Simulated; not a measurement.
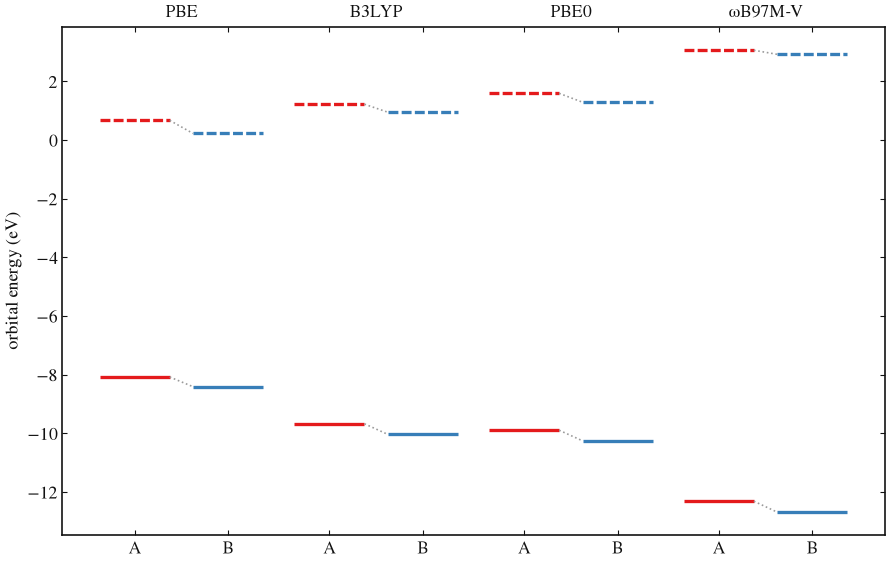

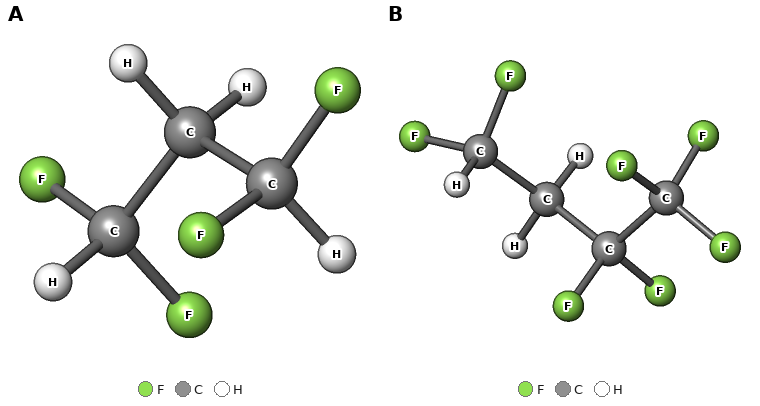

One change: A, C₃H₄F₄ (SMILES FC(F)CC(F)F), becomes B, C₄H₃F₇ (SMILES FC(F)CC(F)(F)C(F)(F)F). H on C is replaced by CF₃ (bound through C). HOMO (solid) and LUMO (dashed) computed in def2-TZVPP at PBE0-D4/def2-TZVP geometries, both minima by their frequencies, gas phase. Empty levels above zero depend strongly on the basis.

**What does the change do to HOMO and LUMO?**

PBE: the HOMO falls by 0.33 eV, the LUMO falls by 0.45 eV, and the separation goes from 8.75 to 8.64 eV. B3LYP: the HOMO falls by 0.36 eV, the LUMO falls by 0.27 eV, and the separation goes from 10.90 to 10.99 eV. PBE0: the HOMO falls by 0.36 eV, the LUMO falls by 0.30 eV, and the separation goes from 11.49 to 11.55 eV. ωB97M-V: the HOMO falls by 0.37 eV, the LUMO falls by 0.14 eV, and the separation goes from 15.38 to 15.61 eV.

**Do the functionals agree on the effect?**

They agree on the direction for both levels; the HOMO shift lies between −0.37 and −0.33 eV and the LUMO shift between −0.45 and −0.14 eV, while the separations themselves differ by up to 7.0 eV between functionals.

Note: one conformer of each flexible molecule.
